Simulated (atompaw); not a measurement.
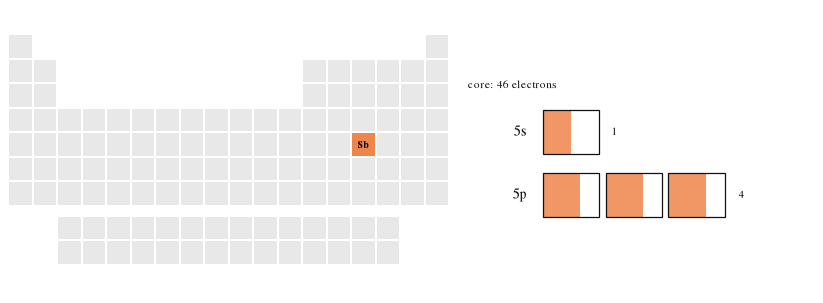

Left, the place of antimony in the periodic table; right, the valence shells of the reference configuration: a box for each of the 2l + 1 orbitals, shaded by the share of the shell that is filled, with the electron count at the right.

Pseudopotential generation, with input and output: Sb

System: antimony (Sb, Z = 51), core [Kr] 4d10, reference valence 5s1 5p4, valence charge 5.
Method: PAW (atompaw) potential, PBEsol, scalar-relativistic, made with atompaw 4.2.0.5.

## What the run reported

- outcome: ended with an error
- hardware: 1 CPU thread, shared host
- wall time: 2.4 s

## What went wrong

The generator stopped with the message “atompaw: The overlap operator has at least one negative eigenvalue!”. In words: the overlap operator built from these waves and projectors is not positive definite.

## Input
```
Sb 51
GGA-PBESOL scalarrelativistic loggrid 1500 logderivrange -3 5 201
5 5 4 0 0 0
5 0 1
5 1 4
0 0 0
c
c
c
c
v
c
c
c
v
c
c
1
2.05 1.60 2.00 1.10
y
0.25
n
y
0.05
n
custom polynom2 7 10 vanderbiltortho sinc
2 0 troulliermartins
2.05
2.05
1.90
1.90
```

The lines that ask for output files, and the closing END, are left off the end of the input.

Run as:
```bash
atompaw < Sb.input > Sb.log
```

## Output
```
 Completed calculations for Sb (AE)

 Exchange-correlation type: GGA, Perdew-Burke-Ernzerhof modified (PBEsol)

 Radial integration grid is logarithmic
 r0 =   1.7079462E-04 h =   8.7105254E-03   n =      1500 rmax =   8.0000000E+01

 Scalar relativistic calculation

 AEatom converged in  28 iterations
   nz     =  51.00
   delta  =       2.648535184365E-14

 All Electron Orbital energies:
  n  l      occupancy      energy
  1  0      2.0000000E+00 -2.2263942E+03
  2  0      2.0000000E+00 -3.3890067E+02
  3  0      2.0000000E+00 -6.6511230E+01
  4  0      2.0000000E+00 -1.1031144E+01
  5  0      1.0000000E+00 -1.0050332E+00
  2  1      6.0000000E+00 -3.0430703E+02
  3  1      6.0000000E+00 -5.5236509E+01
  4  1      6.0000000E+00 -7.5768179E+00
  5  1      4.0000000E+00 -3.9864800E-01
  3  2      1.0000000E+01 -3.8020364E+01
  4  2      1.0000000E+01 -2.5612899E+00

 Total energy
   Total                    :   -12956.65811742593360

 ---
 Completed calculations for Sb (SC)

 Exchange-correlation type: GGA, Perdew-Burke-Ernzerhof modified (PBEsol)

 Radial integration grid is logarithmic
 r0 =   1.7079462E-04 h =   8.7105254E-03   n =      1500 rmax =   8.0000000E+01

 Scalar relativistic calculation

 SCatom converged in   6 iterations
   nz     =  51.00
   delta  =       2.391822087504E-17

 Valence Electron Orbital energies:
  n  l      occupancy      energy
   5  0      1.0000000E+00 -1.0050332E+00
   5  1      4.0000000E+00 -3.9864800E-01

 Total energy
   Total                    :   -12956.65811744465645
   Valence                  :     -341.09785432482869

 PAW parameters:
       lmax =            1
         rc =    2.0616884106424078
        irc =         1080
   rc_shape =    1.6014287833354279
    rc_vloc =    2.0085066673786489
    rc_core =    1.1010840241288640
   Vloc: Norm-conserving Troullier-Martins with l= 2;e=   0.0000E+00
   Projector type: improved polynomial pseudization + Vanderbilt ortho.
   Sinc^2 compensation charge shape zeroed at   1.6014E+00

 Number of basis functions     4
 No.   n  nodes  l      Energy         Cp coeff         Occ
  1    5    4    0   -0.1005033E+01  0.4905642E+00  0.1000000E+01
  2  999    5    0    0.2500000E+00  0.8704848E+00  0.0000000E+00
  3    5    3    1   -0.3986480E+00  0.1870965E+04  0.4000000E+01
  4  999    4    1    0.5000000E-01  0.6408332E+03  0.0000000E+00

 Eigenvalues of overlap operator (in the basis of projectors):
    1       -2.72143795E+06
    2       -1.86765222E+02
    3        9.70126030E-01
    4        2.84529672E+00

The overlap operator has at least one negative eigenvalue!
It might be not positive definite...
Program is stopping.
This probably means that your projectors are too similar
or that your PAW basis is incomplete.
Advice: try to change your input parameters (f.i. : reference energies).
```

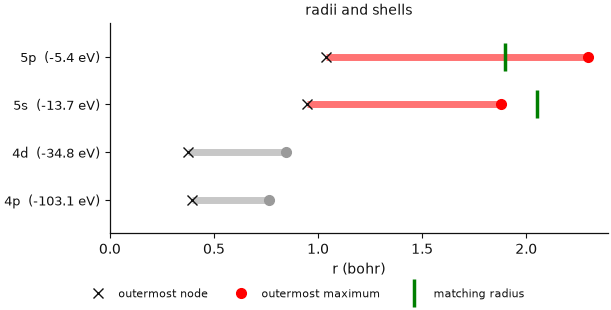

Outer shells of the all-electron reference atom: each bar runs from the outermost node (or the nucleus) to the outermost maximum of u(r); the tick is the radius chosen for the pseudo-wave. Shells without a tick have no pseudo-wave of their own. Levels, nodes and maxima are from ld1.x, scalar-relativistic.

- Radii against the shells: 5s: 2.05 bohr, outside the maximum; 5p: 1.90 bohr, between node and maximum.
